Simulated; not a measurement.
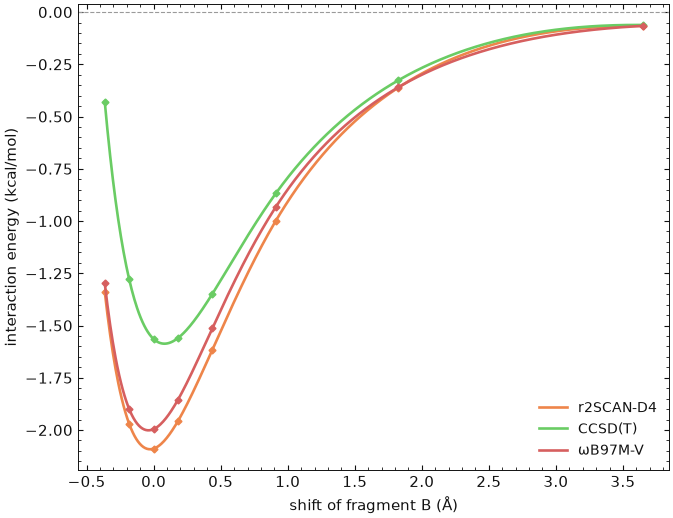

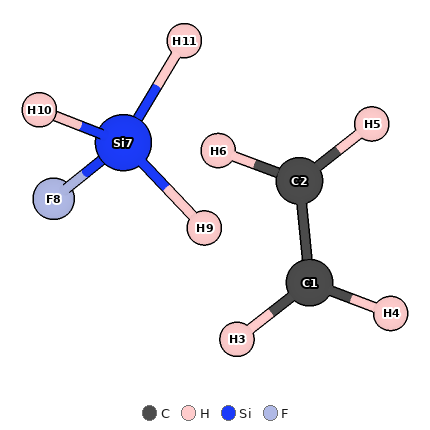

Interaction curve of the pair C₂H₄ (A) and FH₃Si (B), from the arrangement drawn (closest contact, H···H pairs aside, H3···F8 2.93 Å and its like; others can bind more strongly), without the energy that it costs to deform the partners. Def2-TZVPPD, cores frozen in correlated methods. Fragment B of a pair is moved rigidly from the minimum (PBE0-D4/def2-TZVP) along the line between the fragments' mean atom positions; interaction energies with counterpoise. Splines pass through the computed points, which are marked.

**Where is the minimum of each curve?**

r2SCAN-D4: near −0.03 Å, −2.09 kcal/mol; CCSD(T): near 0.08 Å, −1.59 kcal/mol; ωB97M-V: near −0.04 Å, −2.00 kcal/mol (from the spline).

**Which curve follows CCSD(T) best, and which worst?**

Best ωB97M-V, worst r2SCAN-D4; largest departures, offsets in depth included: ωB97M-V 0.87, r2SCAN-D4 0.91 kcal/mol. CCSD(T) is in the same finite basis, not at its limit.

Timing: 189 of the runs behind this (inputs of 5 to 11 atoms) took 0.1 to 93 s of wall time each (median 1.6 s), on 4 threads of Intel Xeon 6975P-C. The hosts were shared with other jobs. The program was a development build.
